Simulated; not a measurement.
## Single-point calculation, with input and output: C$_{3}$H$_{9}$ClSn (charge +1)

C$_{3}$H$_{9}$ClSn, charge +1, multiplicity 2, computed with HF/STO-3G, UHF.

The geometry was optimised with HF/STO-3G.

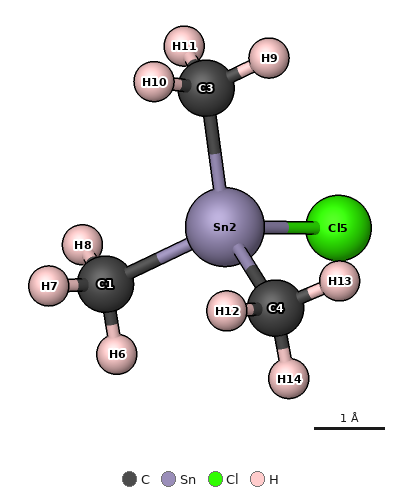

**Figure 1.** The input geometry (ball-and-stick view, seen at a tilt; atoms are numbered from 1 in the order of the input). Sticks mark near contacts. Bond lengths as drawn: Cl–Sn 2.33 Å, C–H 1.08 Å and C–Sn 2.10 Å.

The input:
```yaml
crystal:
  periodic: [false, false, false]
  atoms:
    - {symbol: C, position_ang: [-1.854218, 0.805931, -0.087117]}
    - {symbol: Sn, position_ang: [0.122552, 0.148333, -0.376419]}
    - {symbol: C, position_ang: [1.444992, 0.955409, 1.046100]}
    - {symbol: C, position_ang: [0.255055, -1.947921, -0.485578]}
    - {symbol: Cl, position_ang: [0.798183, 0.966081, -2.451519]}
    - {symbol: H, position_ang: [-2.518789, 0.433141, -0.854698]}
    - {symbol: H, position_ang: [-2.245592, 0.470708, 0.864517]}
    - {symbol: H, position_ang: [-1.925158, 1.885113, -0.099070]}
    - {symbol: H, position_ang: [2.468691, 0.663037, 0.855388]}
    - {symbol: H, position_ang: [1.198886, 0.622724, 2.046058]}
    - {symbol: H, position_ang: [1.417199, 2.036606, 1.053587]}
    - {symbol: H, position_ang: [-0.037408, -2.410270, 0.448154]}
    - {symbol: H, position_ang: [1.262289, -2.276723, -0.702787]}
    - {symbol: H, position_ang: [-0.386691, -2.352158, -1.256656]}
basis:
  gaussian: {orbitals: STO-3G}
total_charge: 1
magnetization: {spin_polarized: true, initial_magnetization: 1}
hamiltonian: {xc: hf}
```

Run on 1 thread of Intel Xeon @ 2.90GHz (Ice Lake), 16 GiB of memory available, shared host.

Launch command:
```bash
dft run molecule.yaml --threads 1 --pin off --max-ram 3480MiB --events-out events.jsonl --progress --plain --runs-dir runs
```

Output:
```
Functional definition: HF
  name "HF"
  exchange = exact_x
  correlation = 0
791 factors; integrals over basis functions are off by at most 2.6e-5 eV
mean field evaluation 1: about -177828.7142 eV, gradient 1.3e1 eV
mean field evaluation 2: about -177828.8158 eV, gradient 1.3e1 eV
mean field evaluation 4: about -177830.7923 eV, gradient 1.4e0 eV
mean field evaluation 8: about -177830.8484 eV, gradient 1.5e-1 eV
mean field evaluation 16: about -177830.8974 eV, gradient 1.2e-1 eV
mean field evaluation 32: about -177831.0995 eV, gradient 7.1e-6 eV
mean field evaluation 64: about -177831.0995 eV, gradient 1.3e-3 eV
mean field evaluation 96: about -177831.0996 eV, gradient 4.2e-3 eV
mean field evaluation 128: about -177830.7670 eV, gradient 1.1e0 eV
mean field evaluation 160: about -177830.6285 eV, gradient 1.6e0 eV
mean field evaluation 192: about -177831.0978 eV, gradient 2.0e-1 eV
mean field evaluation 224: about -177831.0992 eV, gradient 2.6e-4 eV
mean field evaluation 256: about -177831.0992 eV, gradient 3.7e-3 eV
mean field evaluation 288: about -177830.7030 eV, gradient 1.2e0 eV
mean field evaluation 320: about -177830.2767 eV, gradient 2.9e0 eV
mean field -177831.09956890 eV, -6535.1723709086 hartree, gradient 1.5e-6 eV, S^2 0.754646; 6 other end points of the search recorded, 0 dependent functions left out
reference -177831.09956890 eV, -6535.1723709086 hartree; 47, 46 occupied and 13, 14 virtual orbitals, 791 factors
Total energy: -177831.09956890 eV, -6535.1723709086 hartree
```

Summary:

- outcome: converged
- total energy: −6535.172371 hartree
- basis functions: 60
- ⟨S²⟩: 0.755
- SCF solution under orbital rotations: stable
- wall time: 17 s
- peak memory: 0.25 GiB
